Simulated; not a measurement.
**Geometry relaxation, with input and output: CH9ClN2Si (part 1 of 2)**

System: CH9ClN2Si.
Method: UKS B3LYP/STO-3G.

The input holds or restrains some coordinates. It belongs to a series of runs on one base structure; here: pulled along the bonds that form and break, towards end B. Figures and captions count atoms from 1; the log counts them from 0 in places.

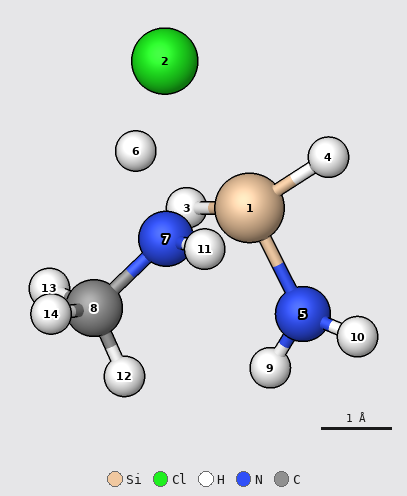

**Figure 1.** The starting structure (ball-and-stick view, seen at a tilt; atoms are numbered from 1 in the order of the input). Bond lengths as drawn: C–H 1.09 Å, C–N 1.44 Å, H–N 1.01 Å, H–Si 1.45 Å and N–Si 1.73 Å.

The input
```yaml
crystal:
  periodic: [false, false, false]
  atoms:
    - { symbol: Si, position_ang: [-1.0577, -0.5744, 0.582] }
    - { symbol: Cl, position_ang: [0.4573, -2.191, 1.7276] }
    - { symbol: H, position_ang: [-1.1591, -1.6479, -0.3898] }
    - { symbol: H, position_ang: [-1.437, -0.2465, 1.9433] }
    - { symbol: "N", position_ang: [-1.9874, 0.6188, -0.2502] }
    - { symbol: H, position_ang: [1.3547, -0.8398, 1.0587] }
    - { symbol: "N", position_ang: [0.9023, 0.2142, 0.379] }
    - { symbol: C, position_ang: [1.4391, 0.3411, -0.9545] }
    - { symbol: H, position_ang: [-2.0363, 0.668, -1.2543] }
    - { symbol: H, position_ang: [-2.2372, 1.5028, 0.1602] }
    - { symbol: H, position_ang: [1.0395, 1.0524, 0.9266] }
    - { symbol: H, position_ang: [0.8574, 1.0631, -1.536] }
    - { symbol: H, position_ang: [1.381, -0.6263, -1.4505] }
    - { symbol: H, position_ang: [2.4832, 0.6655, -0.9421] }
magnetization:
  spin_polarized: true
basis:
  gaussian: { orbitals: STO-3G }
hamiltonian:
  xc: b3lyp
relax:
  f_tol: 0.15
  max_steps: 25
  restrain:
    - { distance: [0, 6], at: 1.82, k: 30.0 }
    - { distance: [5, 1], at: 1.33, k: 30.0 }
    - { distance: [0, 1], at: 3.43, k: 30.0 }
    - { distance: [5, 6], at: 2.32, k: 30.0 }
```

Machine: 1 thread of AMD EPYC (Zen 3), 192 GiB of memory available, shared host.

Launched with:
```bash
dft run input.yaml --threads 1 --pin off --max-ram 2048MiB --backend cpu --events-out ev --progress --plain --runs-dir out
```

Output
```
The last accepted step is kept in [file] (removed where the run ends without a failure and the disk answers)
Engine: dft, x86_64-unknown-linux-gnu
Functional definition: B3LYP
  parameter a0 = 0.2
  parameter ax = 0.72
  parameter ac = 0.81
  exchange = (1 - a0 - ax)*slater_x + ax*b88_x + a0*exact_x
  correlation = (1 - ac)*vwn_rpa_c + ac*lyp_c
596 factors; integrals over basis functions are off by at most 9.2e-6 eV
mean field evaluation 1: about -24281.1691 eV, gradient 1.9e1 eV
mean field evaluation 2: about -24280.1227 eV, gradient 2.4e1 eV
mean field evaluation 4: about -24283.7291 eV, gradient 1.3e0 eV
mean field evaluation 8: about -24283.7012 eV, gradient 1.7e-2 eV
mean field -24283.70118963 eV, -892.4095586352 hartree, gradient 3.6e-5 eV, S^2 0.000000; 0 other end points of the search recorded, 0 dependent functions left out
the calculation of the forces begins
reference -24283.70141095 eV, -892.4095667684 hartree; 30, 30 occupied and 12, 12 virtual orbitals, 596 factors
relax step   1: F+E_penalty+E_count = -24283.70118963 eV  Δ(F+E_penalty+E_count) = +0.000e0 eV  max|allowed force component| = 5.695e0 eV/Å  E_restraint = 31.81659008 eV  max|allowed force component, restraints' pulls added| = 3.136e1 eV/Å  Δτ_max = 0.0000 Å  (23 SCF iters, accepted)
  distance Si 0 - N 6 = 2.1224 Å
  distance H 5 - Cl 1 = 1.7546 Å
  distance Si 0 - Cl 1 = 2.4942 Å
  distance H 5 - N 6 = 1.3333 Å
these checks for a lower state are left out or cut short: starts, cluster_reference, orbital_swaps, neighbouring_geometries, increment
596 factors; integrals over basis functions are off by at most 8.6e-6 eV
mean field evaluation 16: about -24283.3494 eV, gradient 7.9e-3 eV
mean field -24283.30536246 eV, -892.3950122549 hartree, gradient 9.3e-6 eV, S^2 0.000000; 0 other end points of the search recorded, 0 dependent functions left out
[... from here on the field's lines of each further geometry are left out, up to the last ...]
relax step   2: F+E_penalty+E_count = -24283.30536246 eV  Δ(F+E_penalty+E_count) = +3.958e-1 eV  max|allowed force component| = 4.811e0 eV/Å  E_restraint = 15.21953228 eV  max|allowed force component, restraints' pulls added| = 2.182e1 eV/Å  Δτ_max = 0.1949 Å  (30 SCF iters, accepted)
relax step   3: F+E_penalty+E_count = -24282.85431606 eV  Δ(F+E_penalty+E_count) = +4.510e-1 eV  max|allowed force component| = 5.041e0 eV/Å  E_restraint = 5.29878454 eV  max|allowed force component, restraints' pulls added| = 1.151e1 eV/Å  Δτ_max = 0.1948 Å  (30 SCF iters, accepted)
relax step   4: F+E_penalty+E_count = -24283.10245726 eV  Δ(F+E_penalty+E_count) = -2.481e-1 eV  max|allowed force component| = 3.570e0 eV/Å  E_restraint = 0.82019959 eV  max|allowed force component, restraints' pulls added| = 3.487e0 eV/Å  Δτ_max = 0.1964 Å  (25 SCF iters, accepted)
relax step   5: F+E_penalty+E_count = -24283.76494050 eV  Δ(F+E_penalty+E_count) = -6.625e-1 eV  max|allowed force component| = 1.205e0 eV/Å  E_restraint = 0.02719713 eV  max|allowed force component, restraints' pulls added| = 7.162e-1 eV/Å  Δτ_max = 0.1901 Å  (25 SCF iters, accepted)
relax step   6: F+E_penalty+E_count = -24283.83512502 eV  Δ(F+E_penalty+E_count) = -7.018e-2 eV  max|allowed force component| = 8.629e-1 eV/Å  E_restraint = 0.02539117 eV  max|allowed force component, restraints' pulls added| = 7.271e-1 eV/Å  Δτ_max = 0.1943 Å  (24 SCF iters, accepted)
relax step   7: F+E_penalty+E_count = -24283.86199224 eV  Δ(F+E_penalty+E_count) = -2.687e-2 eV  max|allowed force component| = 9.306e-1 eV/Å  E_restraint = 0.02300919 eV  max|allowed force component, restraints' pulls added| = 6.728e-1 eV/Å  Δτ_max = 0.1963 Å  (23 SCF iters, accepted)
relax step   8: F+E_penalty+E_count = -24283.86335701 eV  Δ(F+E_penalty+E_count) = -1.365e-3 eV  max|allowed force component| = 1.080e0 eV/Å  E_restraint = 0.01493393 eV  max|allowed force component, restraints' pulls added| = 3.749e-1 eV/Å  Δτ_max = 0.2000 Å  (24 SCF iters, accepted)
relax step   9: F+E_penalty+E_count = -24283.86714965 eV  Δ(F+E_penalty+E_count) = -3.793e-3 eV  max|allowed force component| = 9.213e-1 eV/Å  E_restraint = 0.01786275 eV  max|allowed force component, restraints' pulls added| = 1.969e-1 eV/Å  Δτ_max = 0.1605 Å  (24 SCF iters, accepted)
relax step  10: F+E_penalty+E_count = -24283.86894451 eV  Δ(F+E_penalty+E_count) = -1.795e-3 eV  max|allowed force component| = 8.503e-1 eV/Å  E_restraint = 0.03372628 eV  max|allowed force component, restraints' pulls added| = 1.234e0 eV/Å  Δτ_max = 0.1970 Å  (25 SCF iters, rejected (line search))
the calculation of the forces begins
reference -24283.88003506 eV, -892.4161310835 hartree; 30, 30 occupied and 12, 12 virtual orbitals, 596 factors
relax step  11: F+E_penalty+E_count = -24283.87980781 eV  Δ(F+E_penalty+E_count) = -1.266e-2 eV  max|allowed force component| = 9.053e-1 eV/Å  E_restraint = 0.01649032 eV  max|allowed force component, restraints' pulls added| = 6.141e-2 eV/Å  Δτ_max = 0.0985 Å  (24 SCF iters, accepted)
  distance Si 0 - N 6 = 1.8067 Å
  distance H 5 - Cl 1 = 1.3424 Å
  distance Si 0 - Cl 1 = 3.4395 Å
  distance H 5 - N 6 = 2.2939 Å
596 factors; integrals over basis functions are off by at most 1.3e-5 eV
mean field evaluation 96: about -24283.8798 eV, gradient 1.8e-3 eV
```

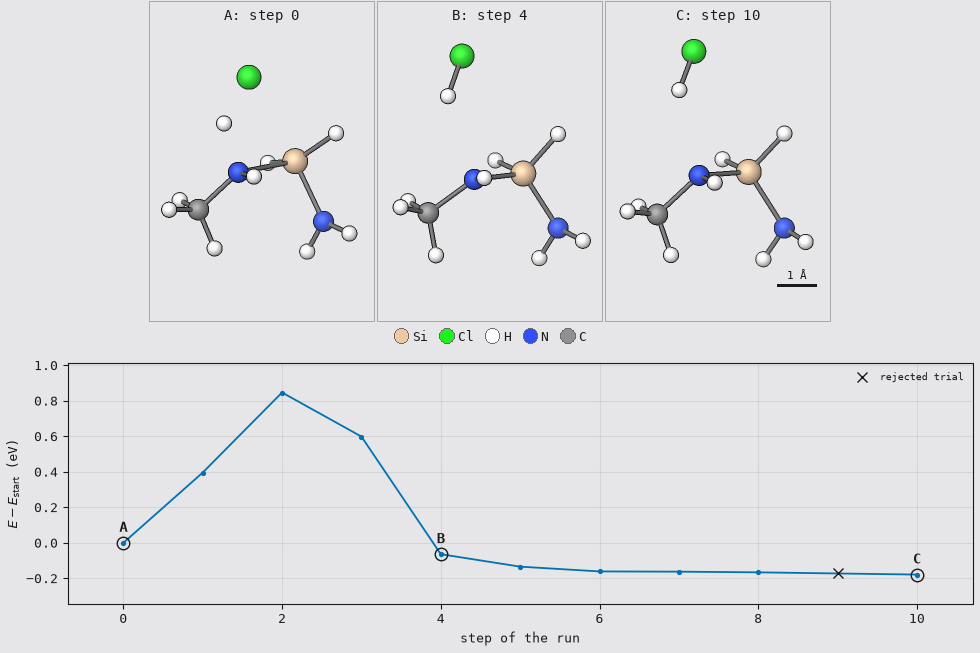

**Figure 2.** Frames of the restrained relaxation (ball-and-stick view, seen at a tilt) above the curves, on which the letters mark them (the first geometry is step 0 here and step 1 in the log).

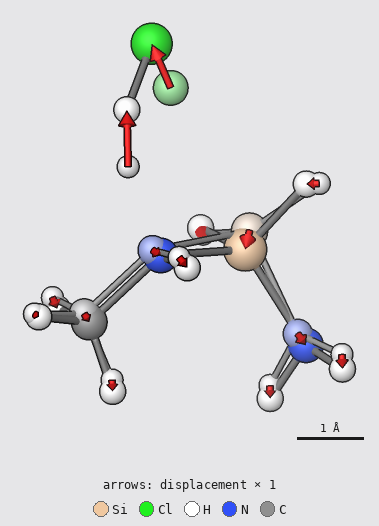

**Figure 3.** Start (faint) and end (solid) with the displacements as red arrows, at true length (ball-and-stick view, seen at a tilt). The two geometries are laid on each other by the best rigid fit. The energy falls by 0.179 eV in 10 geometry steps. The largest force component goes from 5.7 to 0.91 eV/Å. The line search rejected the trial step at point 9 (counted from 0) and went back. The atom that moves furthest after the best rigid fit is H6 (0.89 Å). By element the largest moves are H 0.89 Å, Cl 0.74 Å, Si 0.33 Å, N 0.23 Å, C 0.15 Å. Among the contacts that change: Cl2–H6 1.755 → 1.342 Å, Si1–N7 2.122 → 1.807 Å, N7–C8 1.443 → 1.503 Å, N7–H11 1.011 → 1.052 Å. New bonds form: Cl2–H6 (1.75 → 1.34 Å). Among the angles that change: H3–Si1–H4 141.0° → 115.3°, N5–Si1–N7 101.2° → 117.0°, H3–Si1–N5 98.7° → 107.0°. (Atoms are counted from 1 in the order of the input.)

```
mean field -24283.87980781 eV, -892.4161227319 hartree, gradient 1.3e-5 eV, S^2 0.000000; 1 other end points of the search recorded, 0 dependent functions left out
the calculation of the forces begins
reference -24283.88003506 eV, -892.4161310835 hartree; 30, 30 occupied and 12, 12 virtual orbitals, 596 factors
Total energy: -24283.88003506 eV, -892.4161310835 hartree
Atom 0 at    -0.967878    -0.301614     0.423105 Å, force     0.241971     0.378499    -0.126956 eV/Å
Atom 1 at     0.887851    -2.643630     2.126406 Å, force    -0.000778    -0.497013     0.298123 eV/Å
Atom 2 at    -0.998993    -1.580606    -0.242848 Å, force    -0.006706    -0.001681     0.003541 eV/Å
Atom 3 at    -1.288729    -0.331135     1.829512 Å, force    -0.020495    -0.021746    -0.002778 eV/Å
Atom 4 at    -2.169670     0.707709    -0.353149 Å, force    -0.050852    -0.040693     0.018452 eV/Å
Atom 5 at     1.436878    -1.542572     1.589557 Å, force    -0.072279     0.905260    -0.586929 eV/Å
Atom 6 at     0.748422     0.257286     0.345097 Å, force    -0.096753    -0.767895     0.441896 eV/Å
Atom 7 at     1.327938     0.424538    -1.031152 Å, force     0.003910     0.020276     0.028404 eV/Å
Atom 8 at    -2.074531     0.804029    -1.387534 Å, force     0.014361     0.013530    -0.022606 eV/Å
Atom 9 at    -2.265314     1.673571     0.031048 Å, force     0.022325     0.001976    -0.003649 eV/Å
Atom 10 at     0.887210     1.167796     0.852974 Å, force    -0.025504     0.014386    -0.008125 eV/Å
Atom 11 at     0.825525     1.202745    -1.644941 Å, force     0.008079     0.016432    -0.034865 eV/Å
Atom 12 at     1.253150    -0.533516    -1.575183 Å, force    -0.000686    -0.009108    -0.010700 eV/Å
Atom 13 at     2.397940     0.695399    -0.962893 Å, force    -0.016592    -0.012223     0.006193 eV/Å
Dipole moment:     0.130401     0.730980    -0.382533 e Å
```

Trajectory as extended XYZ (Å, eV, eV/Å), 11 frames, from step=1 to step=11
```
14
Properties=species:S:1:pos:R:3:forces:R:3 step=1 energy=-24283.70119
Si   -1.0577   -0.5744    0.5820    1.9059   1.2729  -0.4681
Cl    0.4573   -2.1910    1.7276    0.8326   0.3619  -0.0850
H    -1.1591   -1.6479   -0.3898   -0.2087   0.0120   0.2089
H    -1.4370   -0.2465    1.9433   -0.2258  -0.2179  -0.1264
N    -1.9874    0.6188   -0.2502    0.6355  -1.5064   0.9584
H     1.3547   -0.8398    1.0587   -1.8246   1.8491  -1.3138
N     0.9023    0.2142    0.3790   -1.9374  -5.6953   3.0608
C     1.4391    0.3411   -0.9545    0.6332   0.4981  -1.6183
H    -2.0363    0.6680   -1.2543   -0.1116   0.0474  -1.5490
H    -2.2372    1.5028    0.1602   -0.3891   1.3811   0.6581
H     1.0395    1.0524    0.9266    0.3599   2.0248   1.0638
H     0.8574    1.0631   -1.5360   -0.1918   0.3548  -0.3893
H     1.3810   -0.6263   -1.4505    0.0082  -0.5369  -0.3324
H     2.4832    0.6655   -0.9421    0.5137   0.1544  -0.0677
```

Time and hardware: the B3LYP/STO-3G relaxation behind this (14 atoms in its input) needed 1.8 min of wall time on one thread of AMD EPYC 7R43 (Zen 3). The machine was shared, so the time is rough. The program was a development build.
